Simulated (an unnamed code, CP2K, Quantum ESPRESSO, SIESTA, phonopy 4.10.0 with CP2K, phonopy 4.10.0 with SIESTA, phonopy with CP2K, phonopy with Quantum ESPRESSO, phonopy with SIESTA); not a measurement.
# SnHBr (P3m1): modes at Γ in several programs, part 2 of 2

Wanted: relaxed cell and Γ modes of SnHBr (P3m1), from more than one program.

Quantum ESPRESSO 7.5; DFT PBE, scalar-relativistic, plane waves, PseudoDojo norm-conserving pseudopotentials (first level; the others are named where they enter).

So far, highest optical zone-centre mode (no LO-TO term) (cm⁻¹): step 5 (force constants by phonopy, Quantum ESPRESSO PBE (own cell)) 615.

The structure was built from a prototype and need not be the compound's stable phase.

## Step 7: Forces on displaced atoms, SIESTA PBE DZP

Level of this step: DFT PBE, numerical atomic orbitals (DZP), PseudoDojo norm-conserving pseudopotentials converted to PSML (SIESTA).

Input file forces.py:

```python
import os
import numpy as np
from ase.io import read, write
from ase.units import Rydberg
from ase.calculators.siesta import Siesta
from ase.calculators.siesta.parameters import Species
from glob import glob

def calculator(label):
    return Siesta(label='siesta', directory=label, command='mpirun -n 4 siesta < PREFIX.fdf > PREFIX.out', xc='PBE', basis_set='DZP',
                  energy_shift=0.002 * Rydberg, mesh_cutoff=800 * Rydberg, spin='non-polarized', pseudo_path=os.path.abspath('pseudo'), symlink_pseudos=True,
                  species=[Species(symbol=e, basis_set='DZP', pseudopotential=e + '.psml') for e in ['Sn', 'Br', 'H']],
                  fdf_arguments={'kgrid.MonkhorstPack': ['9 0 0 0.0', '0 9 0 0.0', '0 0 6 0.0'], 'SCF.DM.Tolerance': 1e-6, 'MaxSCFIterations': 200, 'SCF.MustConverge': True,
                                 'ElectronicTemperature': '0.01 eV', 'SCF.Mixer.Weight': 0.2, 'SCF.Mixer.History': 8, 'Diag.ParallelOverK': True,
                                 'Grid.CellSampling': ['0.5 0.5 0.0', '0.5 0.0 0.5', '0.0 0.5 0.5']})

forces = []
for name in sorted(glob('POSCAR-*')):
    atoms = read(name, format='vasp')
    atoms.calc = calculator(name.replace('POSCAR', 'disp'))
    forces.append(atoms.get_forces())
    print(name, 'energy', round(atoms.get_potential_energy(), 6), 'eV  largest force', round(float(abs(forces[-1]).max()), 5), 'eV/A', flush=True)
np.save('forces.npy', np.array(forces))
```

Input file POSCAR:

```
Sn Br H 
 1.0000000000000000
     3.9203471614011360    0.0000000000000000    0.0000000000000000
    -1.9601735807005682    3.3951202334275976    0.0000000000000000
     0.0000000000000000    0.0000000000000000    4.6930500999999998
 Sn  Br  H  
   1   1   1
Direct
  0.0000000000000000  0.0000000000000000 -0.1670074000000000
  0.3333333333333332  0.6666666666666665  0.3334578000000000
  0.6666666666666665  0.3333333333333333  0.8335515999999999
```

Input file displace.py:

```python
import phonopy
from phonopy.interface.calculator import read_crystal_structure, write_supercells_with_displacements

cell, info = read_crystal_structure('POSCAR', interface_mode='vasp')
ph = phonopy.Phonopy(cell, supercell_matrix=[1, 1, 1], primitive_matrix='P')
ph.generate_displacements(distance=0.03)
write_supercells_with_displacements('vasp', ph.supercell, ph.supercells_with_displacements)
ph.save('phonopy_disp.yaml')
print(len(ph.supercells_with_displacements), 'displaced supercells of', len(ph.supercell), 'atoms')
```

Started as:

```bash
$ python displace.py
$ python forces.py
```

Log:

```text
POSCAR-001 energy -2588.351597 eV  largest force 0.01546 eV/A
POSCAR-002 energy -2588.351515 eV  largest force 0.01919 eV/A
POSCAR-003 energy -2588.351195 eV  largest force 0.03773 eV/A
POSCAR-004 energy -2588.351212 eV  largest force 0.03681 eV/A
POSCAR-005 energy -2588.351139 eV  largest force 0.03732 eV/A
POSCAR-006 energy -2588.351206 eV  largest force 0.03444 eV/A
```

Numbers from this step:

```
net force left over, by displaced cell : 1.00e-4, 9.00e-5, 9.00e-5, 3.00e-5, 6.00e-5, 8.00e-5 eV/Å
```

The largest force components lie between 0.015 and 0.038 eV/Å.

## Step 8: Force constants by phonopy, SIESTA PBE DZP

Input file phonons.py:

```python
import numpy as np
import phonopy

ph = phonopy.load('phonopy_disp.yaml', produce_fc=False, is_nac=False)
f = np.load('forces.npy')
ph.forces = f - f.mean(axis=1, keepdims=True)
ph.produce_force_constants()
ph.symmetrize_force_constants()
ph.run_qpoints([[0, 0, 0]])
print('THz', np.round(ph.qpoints.frequencies[0], 3))
ph.set_irreps([0, 0, 0], degeneracy_tolerance=0.05)
ph.show_irreps()
```

Started as:

```bash
$ python phonons.py
```

Log:

```text
THz [-0.    -0.     0.     0.789  0.789  1.856 16.48  16.48  19.52 ]

-------------------------------
  Irreducible representations
-------------------------------
q-point: [0. 0. 0.]
Point group: 3m
Point group at q-point: 3m

Original rotation matrices:

     1         2         3         4         5         6
 --------  --------  --------  --------  --------  --------
  1  0  0   0 -1  0  -1  1  0   0 -1  0  -1  1  0   1  0  0
  0  1  0   1 -1  0  -1  0  0  -1  0  0   0  1  0   1 -1  0
  0  0  1   0  0  1   0  0  1   0  0  1   0  0  1   0  0  1

Transformation matrix:

 1.000  0.000  0.000
 0.000  1.000  0.000
 0.000  0.000  1.000

Rotation matrices after transformation matrix:

     E        C3        C3        sgv       sgv       sgv
 --------  --------  --------  --------  --------  --------
  1  0  0   0 -1  0  -1  1  0   0 -1  0  -1  1  0   1  0  0
  0  1  0   1 -1  0  -1  0  0  -1  0  0   0  1  0   1 -1  0
  0  0  1   0  0  1   0  0  1   0  0  1   0  0  1   0  0  1

Character table:

  1 (   0.000): Not found. Try adjusting tolerance value in IRREPS.
    ( 3,   0.0) ( 0,   0.0) ( 0,   0.0) ( 1,   0.0) ( 1,   0.0) ( 1,   0.0)

  4 (   0.789): E
    ( 2,   0.0) ( 1, 180.0) ( 1, 180.0) ( 0,   0.0) ( 0,   0.0) ( 0,   0.0)

  6 (   1.856): A1
    ( 1,   0.0) ( 1,   0.0) ( 1,   0.0) ( 1,   0.0) ( 1,   0.0) ( 1,   0.0)

  7 (  16.480): E
    ( 2,   0.0) ( 1, 180.0) ( 1, 180.0) ( 0,   0.0) ( 0,   0.0) ( 0,   0.0)

  9 (  19.520): A1
    ( 1,   0.0) ( 1,   0.0) ( 1,   0.0) ( 1,   0.0) ( 1,   0.0) ( 1,   0.0)
```

Worked out from the results:

* highest optical zone-centre mode (no LO-TO term): 651.1 cm⁻¹
* lowest optical zone-centre mode: 26.31 cm⁻¹

No LO-TO term; unit eigenvectors of the mass-weighted matrix. The modes at Γ (shares of kinetic energy by element, %):

| mode | frequency (cm⁻¹) | Sn % | Br % | H % |
| --- | --- | --- | --- | --- |
| 1 | 0.0 | 59 | 40 | 1 |
| 2 | 0.0 | 59 | 40 | 1 |
| 3 | 0.0 | 59 | 40 | 1 |
| 4 | 26.3 | 40 | 59 | 0 |
| 5 | 26.3 | 40 | 59 | 0 |
| 6 | 61.9 | 40 | 59 | 0 |
| 7 | 549.7 | 0 | 1 | 99 |
| 8 | 549.7 | 0 | 1 | 99 |
| 9 | 651.1 | 0 | 1 | 99 |

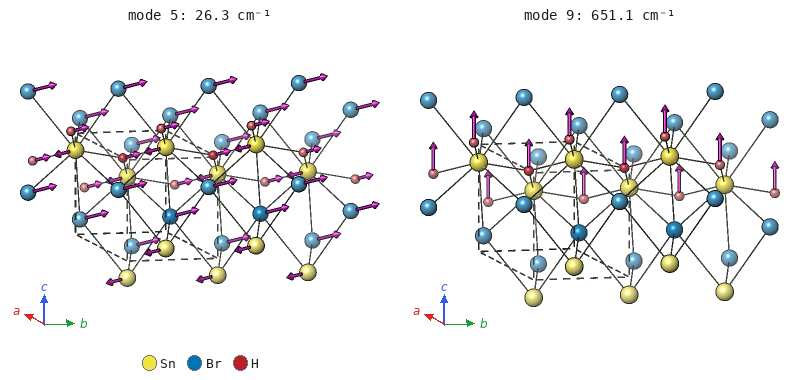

Displacement patterns of modes 5 and 9 at Γ; arrows are exaggerated. 1×2×1 cells are drawn. Some periodic images of atoms are drawn too.

The highest optical mode goes from 615 cm⁻¹ in the first level to 651 cm⁻¹ in the same cell. The imaginary modes of the first level are gone.

## Step 9: The two compared: Quantum ESPRESSO PBE PseudoDojo 64 (own cell) and SIESTA PBE DZP

Modes are matched by rank at each shared wavevector, so modes of unlike symmetry can be paired where their order differs.

Worked out from the results:

```
root-mean-square difference : 58.85 cm⁻¹
largest difference          : 77.81 cm⁻¹
```

Mode numbers are those of the first run; the acoustic modes at Γ are left out. Frequencies side by side, by row:

| q (reciprocal lattice) | mode | Quantum ESPRESSO PBE PseudoDojo 64 (own cell) (cm⁻¹) | SIESTA PBE DZP (cm⁻¹) |
| --- | --- | --- | --- |
| 0 0 0 | 1 | -51.5 | 26.31 |
| 0 0 0 | 2 | -51.5 | 26.31 |
| 0 0 0 | 6 | 60.9 | 61.91 |
| 0 0 0 | 7 | 489.1 | 549.7 |
| 0 0 0 | 8 | 489.1 | 549.7 |
| 0 0 0 | 9 | 614.8 | 651.1 |

The largest difference on the solved modes is 77.8 cm⁻¹, 13 % of the first level's highest frequency, between 52i and 26 cm⁻¹ as paired by rank.

## Step 10: Relaxing the atoms, CP2K PBE DZVP-MOLOPT-SR-GTH

The cell is kept, and the atoms are brought to rest at this level, so that the force constants belong to its own geometry. Gaussian orbitals (DZVP-MOLOPT-SR-GTH) carry the states and a plane-wave grid the density; both limit the forces.

This step: DFT PBE, Gaussian and plane waves, DZVP-MOLOPT-SR-GTH basis, GTH pseudopotentials (CP2K 2026.2).

Input file relax.py:

```python
import os
import numpy as np
from ase.io import read, write
from ase.units import Rydberg
from ase.calculators.cp2k import CP2K
from ase.constraints import FixSymmetry
from ase.optimize import BFGS

INP = '''&FORCE_EVAL
 &DFT
  &XC
   &XC_FUNCTIONAL PBE
   &END
  &END
  &MGRID
   REL_CUTOFF 60
  &END
  &QS
   EPS_DEFAULT 1E-12
  &END
  &KPOINTS
   SCHEME MONKHORST-PACK 9 9 6
   GAMMA_CENTERED T
  &END
  &SCF
   EPS_SCF 2E-8
   SCF_GUESS ATOMIC
   ADDED_MOS 8
   &DIAGONALIZATION
   &END
   &MIXING
    METHOD BROYDEN_MIXING
    ALPHA 0.2
    NBUFFER 10
   &END
   &SMEAR
    METHOD FERMI_DIRAC
    ELECTRONIC_TEMPERATURE 300
   &END
  &END
 &END
&END'''

def calculator(label):
    return CP2K(command='mpirun -n 4 cp2k.psmp -s', label=label, xc=None, basis_set='DZVP-MOLOPT-SR-GTH', basis_set_file='BASIS_MOLOPT',
                potential_file='GTH_POTENTIALS', pseudo_potential='GTH-PBE', cutoff=800 * Rydberg, max_scf=200,
                stress_tensor=False, print_level='MEDIUM', inp=INP)

atoms = read('POSCAR')
atoms.set_constraint(FixSymmetry(atoms, symprec=1e-3))
atoms.calc = calculator('relax')
opt = BFGS(atoms, trajectory='relax.traj')
if not opt.run(fmax=0.002, steps=80):
    raise RuntimeError('relaxation not converged')
print('cell', atoms.cell.cellpar().round(4), 'volume per atom', round(atoms.get_volume() / len(atoms), 4))
```

Input file POSCAR:

```
Sn Br H 
 1.0000000000000000
     3.9203471614011360    0.0000000000000000    0.0000000000000000
    -1.9601735807005682    3.3951202334275976    0.0000000000000000
     0.0000000000000000    0.0000000000000000    4.6930500999999998
 Sn  Br  H  
   1   1   1
Direct
  0.0000000000000000  0.0000000000000000 -0.1402278000000000
  0.3333333333333332  0.6666666666666665  0.3195887000000000
  0.6666666666666665  0.3333333333333333  0.8206392000000000
```

Started as:

```bash
$ python relax.py
```

Log:

```text
[clock times left out]
Step          Energy          fmax
BFGS:    0     -476.080400        0.141968
BFGS:    1     -476.080829        0.139040
BFGS:    2     -476.091134        0.026153
[...]
BFGS:    7     -476.091588        0.008967
BFGS:    8     -476.091611        0.001445
cell [  3.9203   3.9203   4.6931  90.      90.     120.    ] volume per atom 20.8216
```

The steps of the relaxation:

| step | energy less that of the first step (eV) | largest force (eV/Å) |
| --- | --- | --- |
| 1 | 0.0000 | 0.1420 |
| 2 | -0.0004 | 0.1390 |
| 3 | -0.0107 | 0.0262 |
| 4 | -0.0109 | 0.0280 |
| 5 | -0.0110 | 0.0267 |
| 6 | -0.0110 | 0.0253 |
| 7 | -0.0111 | 0.0185 |
| 8 | -0.0112 | 0.0090 |
| 9 | -0.0112 | 0.0014 |

The atoms that moved most (Å):

| atom | dx | dy | dz | length |
| --- | --- | --- | --- | --- |
| Sn1 | 0.000 | 0.000 | -0.126 | 0.126 |
| Br2 | 0.000 | 0.000 | 0.066 | 0.066 |
| H3 | 0.000 | 0.000 | 0.060 | 0.060 |

Final coordinates:

```cif
data_structure
_symmetry_space_group_name_H-M 'P 1'
_symmetry_Int_Tables_number 1
_cell_length_a 3.9203
_cell_length_b 3.9203
_cell_length_c 4.6931
_cell_angle_alpha 90.000
_cell_angle_beta 90.000
_cell_angle_gamma 120.000
_cell_volume 62.46
loop_
_atom_site_label
_atom_site_type_symbol
_atom_site_fract_x
_atom_site_fract_y
_atom_site_fract_z
_atom_site_occupancy
Sn1 Sn 0.00000 0.00000 0.83288 1
Br2 Br 0.33333 0.66667 0.33357 1
H3 H 0.66667 0.33333 0.83349 1
```

The free energy falls by 3.7 meV an atom, and the optimiser's largest gradient ends at 0.001 eV/Å.

## Step 11: Forces on displaced atoms, CP2K PBE DZVP-MOLOPT-SR-GTH

Input file forces.py:

```python
import os
import numpy as np
from ase.io import read, write
from ase.units import Rydberg
from ase.calculators.cp2k import CP2K
from glob import glob

INP = '''&FORCE_EVAL
 &DFT
  &XC
   &XC_FUNCTIONAL PBE
   &END
  &END
  &MGRID
   REL_CUTOFF 60
  &END
  &QS
   EPS_DEFAULT 1E-12
  &END
  &KPOINTS
   SCHEME MONKHORST-PACK 9 9 6
   GAMMA_CENTERED T
  &END
  &SCF
   EPS_SCF 2E-8
   SCF_GUESS ATOMIC
   ADDED_MOS 8
   &DIAGONALIZATION
   &END
   &MIXING
    METHOD BROYDEN_MIXING
    ALPHA 0.2
    NBUFFER 10
   &END
   &SMEAR
    METHOD FERMI_DIRAC
    ELECTRONIC_TEMPERATURE 300
   &END
  &END
 &END
&END'''

def calculator(label):
    return CP2K(command='mpirun -n 4 cp2k.psmp -s', label=label, xc=None, basis_set='DZVP-MOLOPT-SR-GTH', basis_set_file='BASIS_MOLOPT',
                potential_file='GTH_POTENTIALS', pseudo_potential='GTH-PBE', cutoff=800 * Rydberg, max_scf=200,
                stress_tensor=False, print_level='MEDIUM', inp=INP)

forces = []
for name in sorted(glob('POSCAR-*')):
    atoms = read(name, format='vasp')
    atoms.calc = calculator(name.replace('POSCAR', 'disp'))
    forces.append(atoms.get_forces())
    print(name, 'energy', round(atoms.get_potential_energy(), 6), 'eV  largest force', round(float(abs(forces[-1]).max()), 5), 'eV/A', flush=True)
    atoms.calc.close()
np.save('forces.npy', np.array(forces))
```

Input file POSCAR:

```
Sn Br H 
 1.0000000000000000
     3.9203471614011360    0.0000000000000000    0.0000000000000000
    -1.9601735807005682    3.3951202334275976    0.0000000000000000
     0.0000000000000000    0.0000000000000000    4.6930500999999998
 Sn  Br  H  
   1   1   1
Direct
  0.0000000000000000  0.0000000000000000 -0.1671230000000000
  0.3333333333333332  0.6666666666666665  0.3335666000000000
  0.6666666666666665  0.3333333333333333  0.8334864000000000
```

displace.py is that of step 7.

Started as:

```bash
$ python displace.py
$ python forces.py
```

Log:

```text
POSCAR-001 energy -476.091581 eV  largest force 0.01025 eV/A
POSCAR-002 energy -476.091514 eV  largest force 0.01326 eV/A
POSCAR-003 energy -476.091084 eV  largest force 0.03242 eV/A
POSCAR-004 energy -476.091114 eV  largest force 0.03204 eV/A
POSCAR-005 energy -476.090964 eV  largest force 0.04308 eV/A
POSCAR-006 energy -476.091003 eV  largest force 0.04135 eV/A
```

Numbers from this step:

```
net force left over, by displaced cell : 6.00e-5, 9.00e-5, 9.00e-5, 1.80e-4, 6.00e-5, 6.00e-5 eV/Å
```

The largest force components lie between 0.010 and 0.043 eV/Å.

## Step 12: From forces to phonons, CP2K PBE DZVP-MOLOPT-SR-GTH

phonons.py is that of step 8.

Started as:

```bash
$ python phonons.py
```

Log:

```text
THz [-1.5   -1.5   -0.     0.     0.     1.401 13.748 13.748 21.165]

-------------------------------
  Irreducible representations
-------------------------------
q-point: [0. 0. 0.]
Point group: 3m
Point group at q-point: 3m

Original rotation matrices:

     1         2         3         4         5         6
 --------  --------  --------  --------  --------  --------
  1  0  0   0 -1  0  -1  1  0   0 -1  0  -1  1  0   1  0  0
  0  1  0   1 -1  0  -1  0  0  -1  0  0   0  1  0   1 -1  0
  0  0  1   0  0  1   0  0  1   0  0  1   0  0  1   0  0  1

Transformation matrix:

 1.000  0.000  0.000
 0.000  1.000  0.000
 0.000  0.000  1.000

Rotation matrices after transformation matrix:

     E        C3        C3        sgv       sgv       sgv
 --------  --------  --------  --------  --------  --------
  1  0  0   0 -1  0  -1  1  0   0 -1  0  -1  1  0   1  0  0
  0  1  0   1 -1  0  -1  0  0  -1  0  0   0  1  0   1 -1  0
  0  0  1   0  0  1   0  0  1   0  0  1   0  0  1   0  0  1

Character table:

  1 (  -1.500): E
    ( 2,   0.0) ( 1, 180.0) ( 1, 180.0) ( 0,   0.0) ( 0,   0.0) ( 0,   0.0)

  3 (  -0.000): Not found. Try adjusting tolerance value in IRREPS.
    ( 3,   0.0) ( 0,   0.0) ( 0,   0.0) ( 1,   0.0) ( 1,   0.0) ( 1,   0.0)

  6 (   1.401): A1
    ( 1,   0.0) ( 1,   0.0) ( 1,   0.0) ( 1,   0.0) ( 1,   0.0) ( 1,   0.0)

  7 (  13.748): E
    ( 2,   0.0) ( 1, 180.0) ( 1, 180.0) ( 0,   0.0) ( 0,   0.0) ( 0,   0.0)

  9 (  21.165): A1
    ( 1,   0.0) ( 1,   0.0) ( 1,   0.0) ( 1,   0.0) ( 1,   0.0) ( 1,   0.0)
```

Numbers from this step:

- highest optical zone-centre mode (no LO-TO term): 706.0 cm⁻¹
- lowest optical zone-centre mode: -50.05 cm⁻¹

No LO-TO term; unit eigenvectors of the mass-weighted matrix. Modes at Γ, with each element's share of the kinetic energy (negative means imaginary):

| mode | frequency (cm⁻¹) | Sn % | Br % | H % |
| --- | --- | --- | --- | --- |
| 1 | -50.0 | 40 | 58 | 2 |
| 2 | -50.0 | 40 | 58 | 2 |
| 3 | 0.0 | 59 | 40 | 1 |
| 4 | 0.0 | 59 | 40 | 1 |
| 5 | 0.0 | 59 | 40 | 1 |
| 6 | 46.7 | 40 | 59 | 0 |
| 7 | 458.6 | 0 | 2 | 98 |
| 8 | 458.6 | 0 | 2 | 98 |
| 9 | 706.0 | 0 | 1 | 99 |

The highest optical mode goes from 615 cm⁻¹ in the first level to 706 cm⁻¹ in the same cell.

## Step 13: Side by side: Quantum ESPRESSO PBE PseudoDojo 64 (own cell) and CP2K PBE DZVP-MOLOPT-SR-GTH 800

Modes are paired by rank here, not by symmetry.

Numbers from this step:

* root-mean-square difference: 41.58 cm⁻¹
* largest difference: 91.15 cm⁻¹

Mode numbers are those of the first run; the acoustic modes at Γ are left out. Frequencies side by side, by row:

| q (reciprocal lattice) | mode | Quantum ESPRESSO PBE PseudoDojo 64 (own cell) (cm⁻¹) | CP2K PBE DZVP-MOLOPT-SR-GTH 800 (cm⁻¹) |
| --- | --- | --- | --- |
| 0 0 0 | 1 | -51.5 | -50.05 |
| 0 0 0 | 2 | -51.5 | -50.05 |
| 0 0 0 | 6 | 60.9 | 46.73 |
| 0 0 0 | 7 | 489.1 | 458.6 |
| 0 0 0 | 8 | 489.1 | 458.6 |
| 0 0 0 | 9 | 614.8 | 706 |

The largest difference on the solved modes is 91.2 cm⁻¹, 15 % of the first level's highest frequency, between 615 and 706 cm⁻¹ as paired by rank.

## Step 14: All levels side by side

Results are set side by side.

Optical modes at the zone centre, no LO-TO term. Levels:

| level | volume (Å³/atom) | highest (cm⁻¹) | median (cm⁻¹) | lowest optical (cm⁻¹) | imaginary modes |
| --- | --- | --- | --- | --- | --- |
| Quantum ESPRESSO PBE PseudoDojo 64 (own cell) | 20.82 | 614.8 | 275 | -51.5 | 2 |
| SIESTA PBE DZP | 20.82 | 651.1 | 305.8 | 26.3 | 0 |
| CP2K PBE DZVP-MOLOPT-SR-GTH 800 | 20.82 | 706 | 252.7 | -50 | 2 |

The highest mode spans 614.8 to 706.0 cm⁻¹ over the rows.

## Step 15: Summary of results

| Item | Value |
| --- | --- |
| space group after relaxation | P3m1 |
| highest and lowest optical mode, Quantum ESPRESSO PBE PseudoDojo 64 (own cell) | 615 and -52 cm⁻¹ |
| highest and lowest optical mode, SIESTA PBE DZP | 651 and 26 cm⁻¹ |
| highest and lowest optical mode, CP2K PBE DZVP-MOLOPT-SR-GTH 800 | 706 and -50 cm⁻¹ |
| highest optical zone-centre mode (no LO-TO term) (first level) | 614.8 cm⁻¹ |

In words: With Quantum ESPRESSO PBE the optical modes of SnHBr at the zone centre run from 52i to 615 cm⁻¹, so the structure is a saddle point at this level. Without the LO-TO term the highest polar mode is the transverse one. In the first level's cell, CP2K PBE DZVP-MOLOPT-SR-GTH 800 misses Quantum ESPRESSO PBE PseudoDojo 64 by 6.8 %, and SIESTA PBE DZP, the farthest, misses it by 9.6 % of its highest frequency (root mean square). SIESTA PBE DZP and CP2K PBE DZVP-MOLOPT-SR-GTH 800 stand 12 % apart by the same measure. Imaginary modes count as negative numbers here; near zero a small change of the force constants moves a frequency far, so these shares overstate differences in soft modes and another measure could rank the levels otherwise. Where modes are paired by rank, a crossing of modes can hide larger changes than these shares show. Only Quantum ESPRESSO PBE PseudoDojo 64 (own cell) and CP2K PBE DZVP-MOLOPT-SR-GTH 800 have imaginary modes at the zone centre. No LO-TO term was added to the displaced-cell results, so polar modes near Γ lack their splitting. These are harmonic frequencies at zero temperature: anharmonic shifts and linewidths and thermal expansion are left out. The structure is a hypothetical one, built on a prototype.

[Host names and launcher messages were left out of these logs when they were recorded.]

[Logs are printed without paths, hosts, clocks, repeated set-up lines and the standing remarks that a program may print on its own settings, such as how far it seeks lower states.]

[Hosts, paths, dates, database ids (printed as entryN), source tags and the programs' standing remarks are cut or masked in the printed files.]
